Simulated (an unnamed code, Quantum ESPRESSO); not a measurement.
# honeycomb BAs, 1 layer: capacitance across a vacuum gap, part 2 of 4

Wanted: the capacitance of honeycomb BAs, 1 layer by the effective screening medium.

Quantum ESPRESSO 7.5; plane-wave DFT, PBE, GBRV ultrasoft pseudopotentials; geometry by the unnamed code with PAW datasets.

So far: Set-up; Geometry from the unnamed code.

### Step 3. Self-consistent run: charge -0.0299 e

ESM with bc3 puts vacuum below and a metal electrode at the cell's upper end, z = c/2, which holds the counter charge and sets the zero of potential. tot_charge counts missing electrons, so a negative value adds electrons. The energies and forces that the log prints for charged cells are not used here.

Level of this step: plane-wave DFT, PBE, GBRV ultrasoft pseudopotentials (Quantum ESPRESSO 7.5).

Contents of q0.in:

```
&control
  prefix = 'q0'
  outdir = './out'
  pseudo_dir = './pseudo'
  calculation = 'scf'
  tprnfor = .true.
/
&system
  ibrav = 0
  nat = 2
  ntyp = 2
  ecutwfc = 40
  ecutrho = 200
  occupations = 'smearing'
  smearing = 'fd'
  degauss = 0.004
  assume_isolated = 'esm'
  esm_bc = 'bc3'
  tot_charge = -0.0299
/
&electrons
  conv_thr = 1e-08
  mixing_beta = 0.4
  electron_maxstep = 120
  mixing_mode = 'local-TF'
/
ATOMIC_SPECIES
  As  74.9216  as_pbe_v1.uspp.F.UPF
  B   10.8100  b_pbe_v1.4.uspp.F.UPF
CELL_PARAMETERS angstrom
  3.38418254300209 -0.00000000000000 0.00000000000000
  -1.69209127150104 2.93078805328363 0.00000000000000
  0.00000000000000 0.00000000000000 16.00000000000000
ATOMIC_POSITIONS crystal
  As  0.666666666667 0.333333333333 0.062499848836
  B   0.333333333333 0.666666666667 0.062500151164
K_POINTS automatic
  30 30 1 0 0 0
```

Run with:

```
> OMP_NUM_THREADS=1 mpirun -n 4 pw.x -nk 4 -in q0.in > q0.out
```

The log of the run:

```text
Program PWSCF v.7.5 starts
[citation notice left out]

     Parallel version (MPI & OpenMP), running on       4 processor cores
     Number of MPI processes:                 4
     Threads/MPI process:                     1

     MPI processes distributed on     1 nodes
[...]
Current dimensions of program PWSCF are:
     Max number of different atomic species (ntypx) = 10
     Max number of k-points (npk) =  40000
     Max angular momentum in pseudopotentials (lmaxx) =  4
     Message from routine setup:
     using ibrav=0 with symmetry is DISCOURAGED, use correct ibrav instead

     K-points division:     npool     =       4
     Subspace diagonalization in iterative solution of the eigenvalue problem:
     a serial algorithm will be used

     G-vector sticks info
     --------------------
     sticks:   dense  smooth     PW     G-vecs:    dense   smooth      PW
     Sum         559     451    139                51131    36547    6157

     Using Slab Decomposition

     bravais-lattice index     =            0
     lattice parameter (alat)  =       6.3952  a.u.
     unit-cell volume          =    1070.9144 (a.u.)^3
     number of atoms/cell      =            2
     number of atomic types    =            2
     number of electrons       =         8.03
     number of Kohn-Sham states=            8
     kinetic-energy cutoff     =      40.0000  Ry
     charge density cutoff     =     200.0000  Ry
     scf convergence threshold =      1.0E-08
     mixing beta               =       0.4000
     number of iterations used =            8  local-TF  mixing
     Exchange-correlation=  SLA  PW   PBX  PBC
                           (   1   4   3   4   0   0   0)

     Effective Screening Medium Method
     =================================
     Boundary Conditions: Vacuum-Slab-Metal
     total charge in unit cell        =  -0.0299
     grid points for fit at edges     =        4

     celldm(1)=   6.395178  celldm(2)=   0.000000  celldm(3)=   0.000000
     celldm(4)=   0.000000  celldm(5)=   0.000000  celldm(6)=   0.000000

     crystal axes: (cart. coord. in units of alat)
               a(1) = (   1.000000  -0.000000   0.000000 )
               a(2) = (  -0.500000   0.866025   0.000000 )
               a(3) = (   0.000000   0.000000   4.727877 )

     reciprocal axes: (cart. coord. in units 2 pi/alat)
               b(1) = (  1.000000  0.577350 -0.000000 )
               b(2) = (  0.000000  1.154701 -0.000000 )
               b(3) = ( -0.000000 -0.000000  0.211511 )

     PseudoPot. # 1 for As read from file:
     ./pseudo/as_pbe_v1.uspp.F.UPF
     Pseudo is Ultrasoft + core correction, Zval =  5.0
     Generated by new atomic code, or converted to UPF format
     Using radial grid of  875 points,  6 beta functions with:
                l(1) =   0
                l(2) =   0
                l(3) =   1
                l(4) =   1
                l(5) =   2
                l(6) =   2
     Q(r) pseudized with  8 coefficients,  rinner =    1.300   1.300   1.300
                                                       1.300   1.300

     PseudoPot. # 2 for B  read from file:
     ./pseudo/b_pbe_v1.4.uspp.F.UPF
     Pseudo is Ultrasoft + core correction, Zval =  3.0
     Generated by new atomic code, or converted to UPF format
     Using radial grid of  781 points,  4 beta functions with:
                l(1) =   0
                l(2) =   0
                l(3) =   1
                l(4) =   1
     Q(r) pseudized with  8 coefficients,  rinner =    1.100   1.100   1.100

     atomic species   valence    mass     pseudopotential
     As                5.00    74.92160     As( 1.00)
     B                 3.00    10.81000     B ( 1.00)

      6 Sym. Ops. (no inversion) found

   Cartesian axes

     site n.     atom                  positions (alat units)
         1        As     tau(   1) = (   0.5000000   0.2886751   0.2954916  )
         2        B      tau(   2) = (  -0.0000000   0.5773503   0.2954930  )

     number of k points=    91  Fermi-Dirac smearing, width (Ry)=  0.0040
                       cart. coord. in units 2pi/alat
        k(    1) = (   0.0000000   0.0000000   0.0000000), wk =   0.0022222
        k(    2) = (   0.0000000   0.0384900   0.0000000), wk =   0.0133333
        k(    3) = (   0.0000000   0.0769800   0.0000000), wk =   0.0133333
        k(    4) = (   0.0000000   0.1154701   0.0000000), wk =   0.0133333
        k(    5) = (   0.0000000   0.1539601   0.0000000), wk =   0.0133333
        k(    6) = (   0.0000000   0.1924501   0.0000000), wk =   0.0133333
        k(    7) = (   0.0000000   0.2309401   0.0000000), wk =   0.0133333
        k(    8) = (   0.0000000   0.2694301   0.0000000), wk =   0.0133333
        k(    9) = (   0.0000000   0.3079201   0.0000000), wk =   0.0133333
        k(   10) = (   0.0000000   0.3464102   0.0000000), wk =   0.0133333
[...]
k(   91) = (   0.3333333   0.5773503   0.0000000), wk =   0.0044444

     Dense  grid:    51131 G-vectors     FFT dimensions: (  30,  30, 144)

     Smooth grid:    36547 G-vectors     FFT dimensions: (  25,  25, 125)

     Initial potential from superposition of free atoms

     starting charge       7.9995, renormalised to       8.0299

     negative rho (up, down):  7.074E-05 0.000E+00
     Starting wfcs are    8 randomized atomic wfcs

     Self-consistent Calculation

     iteration #  1     ecut=    40.00 Ry     beta= 0.40
     Davidson diagonalization with overlap
     ethr =  1.00E-02,  avg # of iterations =  6.6

     negative rho (up, down):  1.324E-04 0.000E+00

     total energy              =     -46.56901585 Ry
     estimated scf accuracy    <       0.09896713 Ry

     iteration #  2     ecut=    40.00 Ry     beta= 0.40
[...]
negative rho (up, down):  1.010E-06 0.000E+00

[...]
total energy              =     -46.59207110 Ry
     estimated scf accuracy    <       0.03620909 Ry

     iteration #  3     ecut=    40.00 Ry     beta= 0.40
[...]
c_bands:  1 eigenvalues not converged
     c_bands:  1 eigenvalues not converged
     c_bands:  1 eigenvalues not converged
     c_bands:  1 eigenvalues not converged
     c_bands:  1 eigenvalues not converged
     c_bands:  1 eigenvalues not converged
[...]
c_bands:  2 eigenvalues not converged
     c_bands:  1 eigenvalues not converged
     c_bands:  1 eigenvalues not converged
     c_bands:  1 eigenvalues not converged
     c_bands:  2 eigenvalues not converged
     c_bands:  2 eigenvalues not converged
     c_bands:  3 eigenvalues not converged
     c_bands:  3 eigenvalues not converged
     c_bands:  2 eigenvalues not converged
     c_bands:  2 eigenvalues not converged
     c_bands:  1 eigenvalues not converged
[...]
negative rho (up, down):  1.224E-03 0.000E+00

[...]
total energy              =     -46.61561079 Ry
     estimated scf accuracy    <       0.00035290 Ry

     iteration # 11     ecut=    40.00 Ry     beta= 0.40
[...]
c_bands:  2 eigenvalues not converged
     c_bands:  1 eigenvalues not converged
     c_bands:  2 eigenvalues not converged
     c_bands:  1 eigenvalues not converged
     c_bands:  1 eigenvalues not converged
     c_bands:  1 eigenvalues not converged
     c_bands:  1 eigenvalues not converged
     c_bands:  2 eigenvalues not converged
     c_bands:  3 eigenvalues not converged
     c_bands:  3 eigenvalues not converged
     c_bands:  3 eigenvalues not converged
     c_bands:  2 eigenvalues not converged
     c_bands:  1 eigenvalues not converged
[...]
negative rho (up, down):  6.764E-04 0.000E+00

[...]
total energy              =     -46.61564968 Ry
     estimated scf accuracy    <       0.00009491 Ry

     iteration # 12     ecut=    40.00 Ry     beta= 0.40
[...]
c_bands:  2 eigenvalues not converged
     c_bands:  3 eigenvalues not converged
     c_bands:  2 eigenvalues not converged
     c_bands:  2 eigenvalues not converged
     c_bands:  3 eigenvalues not converged
     c_bands:  3 eigenvalues not converged
     c_bands:  2 eigenvalues not converged
     c_bands:  2 eigenvalues not converged
     c_bands:  1 eigenvalues not converged
     c_bands:  1 eigenvalues not converged
[...]
negative rho (up, down):  5.170E-04 0.000E+00

[...]
total energy              =     -46.61575394 Ry
     estimated scf accuracy    <       0.00004478 Ry

     iteration # 13     ecut=    40.00 Ry     beta= 0.40
[...]
c_bands:  2 eigenvalues not converged
     c_bands:  2 eigenvalues not converged
     c_bands:  1 eigenvalues not converged
     c_bands:  1 eigenvalues not converged
     c_bands:  2 eigenvalues not converged
     c_bands:  3 eigenvalues not converged
     c_bands:  1 eigenvalues not converged
     c_bands:  3 eigenvalues not converged
     c_bands:  1 eigenvalues not converged
[...]
negative rho (up, down):  2.485E-04 0.000E+00

[...]
total energy              =     -46.61573997 Ry
     estimated scf accuracy    <       0.00000550 Ry

     iteration # 14     ecut=    40.00 Ry     beta= 0.40
[...]
c_bands:  2 eigenvalues not converged
     c_bands:  2 eigenvalues not converged
     c_bands:  1 eigenvalues not converged
     c_bands:  3 eigenvalues not converged
     c_bands:  1 eigenvalues not converged
[...]
negative rho (up, down):  2.019E-04 0.000E+00

[...]
total energy              =     -46.61572518 Ry
     estimated scf accuracy    <       0.00000662 Ry

     iteration # 15     ecut=    40.00 Ry     beta= 0.40
[...]
c_bands:  1 eigenvalues not converged
     c_bands:  1 eigenvalues not converged
     c_bands:  2 eigenvalues not converged
     c_bands:  1 eigenvalues not converged
[...]
negative rho (up, down):  1.790E-04 0.000E+00

[...]
total energy              =     -46.61571465 Ry
     estimated scf accuracy    <       0.00000049 Ry

     iteration # 16     ecut=    40.00 Ry     beta= 0.40
[...]
c_bands:  1 eigenvalues not converged
     c_bands:  2 eigenvalues not converged
     c_bands:  1 eigenvalues not converged
     c_bands:  1 eigenvalues not converged
     c_bands:  1 eigenvalues not converged
[...]
negative rho (up, down):  1.704E-04 0.000E+00

[...]
total energy              =     -46.61571948 Ry
     estimated scf accuracy    <       0.00000182 Ry

     iteration # 17     ecut=    40.00 Ry     beta= 0.40
[...]
c_bands:  2 eigenvalues not converged
[...]
negative rho (up, down):  1.699E-04 0.000E+00

[...]
total energy              =     -46.61571842 Ry
     estimated scf accuracy    <       0.00000022 Ry

     iteration # 18     ecut=    40.00 Ry     beta= 0.40
[...]
c_bands:  1 eigenvalues not converged
[...]
negative rho (up, down):  1.445E-04 0.000E+00

[...]
total energy              =     -46.61571691 Ry
     estimated scf accuracy    <       0.00000013 Ry

     iteration # 19     ecut=    40.00 Ry     beta= 0.40
[...]
negative rho (up, down):  1.530E-04 0.000E+00

[...]
total energy              =     -46.61571970 Ry
     estimated scf accuracy    <       0.00000015 Ry

     iteration # 20     ecut=    40.00 Ry     beta= 0.40
[...]
negative rho (up, down):  1.637E-04 0.000E+00

[...]
total energy              =     -46.61571912 Ry
     estimated scf accuracy    <       0.00000002 Ry

     iteration # 21     ecut=    40.00 Ry     beta= 0.40
[...]
negative rho (up, down):  1.646E-04 0.000E+00

[...]
End of self-consistent calculation

          k = 0.0000 0.0000 0.0000 (  4573 PWs)   bands (ev):

   -15.7035  -5.8322  -3.4227  -3.4227   1.0125   1.9021   2.9345   2.9345

          k = 0.0000 0.0385 0.0000 (  4583 PWs)   bands (ev):

   -15.6881  -5.8148  -3.5341  -3.4583   1.0291   1.9295   2.1197   3.0047

          k = 0.0000 0.0770 0.0000 (  4587 PWs)   bands (ev):

   -15.6420  -5.7626  -3.8435  -3.5600   1.0876   2.0102   2.1817   3.2095

          k = 0.0000 0.1155 0.0000 (  4595 PWs)   bands (ev):

   -15.5653  -5.6758  -4.2961  -3.7146   1.1834   2.0266   2.2527   3.5359

          k = 0.0000 0.1540 0.0000 (  4607 PWs)   bands (ev):

   -15.4586  -5.5549  -4.8386  -3.9052   1.3193   1.9347   2.3685   3.9656

          k = 0.0000 0.1925 0.0000 (  4607 PWs)   bands (ev):

   -15.3225  -5.4315  -5.4001  -4.1159   1.4863   1.7808   2.5316   3.1571

[...]
the Fermi energy is    -0.9723 ev

!    total energy              =     -46.61571929 Ry
     estimated scf accuracy    <          8.1E-10 Ry
     smearing contrib. (-TS)   =      -0.00013890 Ry
     internal energy E=F+TS    =     -46.61558039 Ry

     The total energy is F=E-TS. E is the sum of the following terms:
     one-electron contribution =    -568.76620287 Ry
     hartree contribution      =     285.91366472 Ry
     xc contribution           =     -34.49381004 Ry
     ewald contribution        =     270.73076781 Ry

     convergence has been achieved in  21 iterations

     negative rho (up, down):  1.646E-04 0.000E+00

     Forces acting on atoms (cartesian axes, Ry/au):

     atom    1 type  1   force =     0.00000000   -0.00000000   -0.00031418
     atom    2 type  2   force =     0.00000000   -0.00000000    0.00059033

     Total force =     0.000669     Total SCF correction =     0.000047

[...]
=------------------------------------------------------------------------------=
   JOB DONE.
=------------------------------------------------------------------------------=
[...]
```

Read from the output:

- Fermi energy: -0.9723 eV
- vacuum line at the lower end of the cell, over the Fermi level: 4.009 eV
- slope of the potential above: -0.5436 eV/Å
- vacuum line at the upper end of the cell, over the Fermi level: 0.9735 eV

Electrostatic potential energy of an electron; zero at the Fermi level. Potential energy, planar mean against z:

```
z (Å)  potential energy, planar mean (eV)
   -8                                4.01
   -7                                4.01
   -6                                4.01
   -5                                4.01
   -4                                4.01
   -3                                4.01
   -2                                4.00
   -1                                3.80
    0                               0.200
    1                                20.2
    2                               0.146
    3                                3.44
    4                                3.14
    5                                2.61
    6                                2.06
    7                                1.52
```

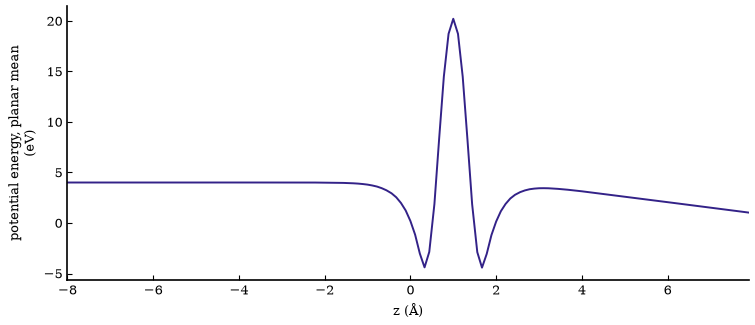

Potential energy, planar mean, plotted against z.

The run needed 21 iterations to bring the estimated error under 1e-08 Ry.

Inside the slab this potential holds the local part of the pseudopotentials, which can be repulsive at the nuclei; only its value in the vacuum has a meaning of its own.

Gauss's law asks for a slope of 180.95 q/A = -0.545 eV/Å in the gap; the run gives -0.544.

### Step 4. SCF with pw.x: charge -0.0149 e

The charge is stepped; where the run before has converged, its density is the start.

q1.in is the input of step 3 with these lines changed:

```diff
@@ -1,3 +1,3 @@
 &control
-  prefix = 'q0'
+  prefix = 'q1'
   outdir = './out'
@@ -18,3 +18,3 @@
   esm_bc = 'bc3'
-  tot_charge = -0.0299
+  tot_charge = -0.0149
 /
@@ -25,2 +25,3 @@
   mixing_mode = 'local-TF'
+  startingpot = 'file'
 /
```

Run with:

```
> cp -r out/q0.save out/q1.save
> OMP_NUM_THREADS=1 mpirun -n 4 pw.x -nk 4 -in q1.in > q1.out
```

The log of the run:

```text
[banner, memory and clock lines left out]
Program PWSCF v.7.5 starts
[...]
Message from routine setup:
[...]
number of electrons       =         8.01
     number of Kohn-Sham states=            8
     kinetic-energy cutoff     =      40.0000  Ry
     charge density cutoff     =     200.0000  Ry
[...]
number of k points=    91  Fermi-Dirac smearing, width (Ry)=  0.0040
[...]
Dense  grid:    51131 G-vectors     FFT dimensions: (  30,  30, 144)
[...]
The initial density is read from file :
[...]
negative rho (up, down):  1.643E-04 0.000E+00
     Starting wfcs are    8 randomized atomic wfcs
[...]
negative rho (up, down):  2.945E-04 0.000E+00
[...]
estimated scf accuracy    <       0.00085108 Ry
[...]
negative rho (up, down):  2.744E-04 0.000E+00
[...]
estimated scf accuracy    <       0.00056999 Ry
[...]
negative rho (up, down):  1.963E-04 0.000E+00
[...]
estimated scf accuracy    <       0.00030605 Ry
[...]
negative rho (up, down):  9.142E-05 0.000E+00
[...]
estimated scf accuracy    <       0.00002286 Ry
[...]
negative rho (up, down):  5.119E-05 0.000E+00
[...]
estimated scf accuracy    <       0.00001595 Ry
[...]
negative rho (up, down):  4.182E-05 0.000E+00
[...]
estimated scf accuracy    <       0.00000827 Ry
[...]
negative rho (up, down):  7.816E-05 0.000E+00
[...]
estimated scf accuracy    <       0.00000384 Ry
[...]
negative rho (up, down):  9.237E-05 0.000E+00
[...]
estimated scf accuracy    <       0.00000068 Ry
[...]
negative rho (up, down):  1.617E-04 0.000E+00
[...]
estimated scf accuracy    <       0.00000217 Ry
[...]
negative rho (up, down):  1.615E-04 0.000E+00
[...]
estimated scf accuracy    <       0.00000049 Ry
[...]
negative rho (up, down):  1.543E-04 0.000E+00
[...]
estimated scf accuracy    <       0.00000011 Ry
[...]
negative rho (up, down):  1.600E-04 0.000E+00
[...]
estimated scf accuracy    <       0.00000002 Ry
[...]
negative rho (up, down):  1.692E-04 0.000E+00
[...]
the Fermi energy is    -2.5619 ev
!    total energy              =     -46.61377348 Ry
     estimated scf accuracy    <          7.4E-09 Ry
     smearing contrib. (-TS)   =      -0.00010491 Ry
     internal energy E=F+TS    =     -46.61366858 Ry
[...]
one-electron contribution =    -567.87795613 Ry
     hartree contribution      =     285.01957803 Ry
     xc contribution           =     -34.48605829 Ry
     ewald contribution        =     270.73076781 Ry
     convergence has been achieved in  13 iterations
     negative rho (up, down):  1.692E-04 0.000E+00
[...]
Total force =     0.000335     Total SCF correction =     0.000128
[...]
```

This step gave:

| Item | Value |
| --- | --- |
| Fermi energy | -2.562 eV |
| vacuum line at the lower end of the cell, over the Fermi level | 4.082 eV |
| slope of the potential above | -0.2708 eV/Å |
| vacuum line at the upper end of the cell, over the Fermi level | 2.563 eV |

The electrode's potential over the Fermi level goes from 0.973 to 2.563 eV, the far face's from 4.009 to 4.082 eV.

[end of part 2 of 4]

[Logs are printed without paths, hosts, clocks, repeated set-up lines and the standing remarks that a program may print on its own settings, such as how far it seeks lower states.]

[Hosts, paths, dates, database ids (printed as entryN), source tags and the programs' standing remarks are cut or masked in the printed files.]

[Maps of the electrostatic potential energy from the unnamed code leave out the sawtooth potential of an applied field or a dipole correction, so their vacuum need not be flat; planar profiles and work functions include it.]
